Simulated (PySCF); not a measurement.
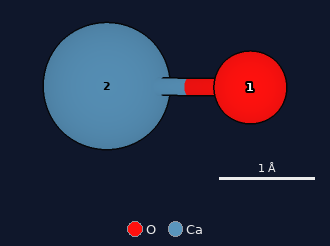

Fig. 1: The structure (ball-and-stick view, seen at an oblique angle; atoms are numbered from 1 in the order of the input). Sticks mark near contacts. Bond lengths as drawn: Ca–O 1.85 Å.

## Single-point calculation of CaO

System: CaO (Calcium monoxide), multiplicity 3, SMILES [O]=[Ca].
Method: B3LYP/def2-TZVPP, UKS (PySCF 2.14.0).

The geometry is that of the parent species in another charge or spin state. The geometry comes from this level: GFN2-xTB.

The input (run.py)
```python
from pyscf import gto, dft

mol = gto.M(
    atom=[
    ('O', (0.000000, 0.000000, 0.000000)),
    ('Ca', (0.000000, 0.000000, 1.845680)),
],
    max_memory=1860,
    verbose=3,
    basis='def2-tzvpp',
    spin=2,
)

mf = dft.UKS(mol, xc='b3lyp')
mf.grids.level = 5
mf.conv_tol = 1e-10
mf.kernel()
if not mf.converged:
    mf = mf.newton().run(mf.mo_coeff, mf.mo_occ)

energy = mf.e_tot
print('E = %.10f Eh' % energy)
```

Machine: 1 thread of Arm Neoverse V1, 24 GiB of memory available, shared host.

Launched with:
```bash
OMP_NUM_THREADS=1 python run.py
```

The program's output
```
WARN: HOMO -0.141075258186923 >= LUMO -0.447269687566681

WARN: HOMO -0.136028503787692 >= LUMO -0.151264426326591

WARN: HOMO -0.146393706086357 >= LUMO -0.158369349708074

WARN: HOMO -0.144382215819036 >= LUMO -0.155605794174058

WARN: HOMO -0.144074471921463 >= LUMO -0.156380070962442

WARN: HOMO -0.144190316401641 >= LUMO -0.156466949791223

WARN: HOMO -0.144209279144185 >= LUMO -0.156415310385107

WARN: HOMO -0.144199115628041 >= LUMO -0.156445449083201

WARN: HOMO -0.144196935550298 >= LUMO -0.156449080687139

WARN: HOMO -0.144197327882189 >= LUMO -0.156448762427061

WARN: HOMO -0.144197459137587 >= LUMO -0.156448184155451

converged SCF energy = -752.783561817044  <S^2> = 2.0035279  2S+1 = 3.002351
E = -752.7835618170 Eh
```

Summary

| quantity | value |
| --- | --- |
| outcome | converged |
| total energy | −752.783562 hartree |
| basis functions | 67 |
| ⟨S²⟩ | 2.004 |
| dipole moment | 2.19 D |
| wall time | 8.7 s |
| peak memory | 0.31 GiB |
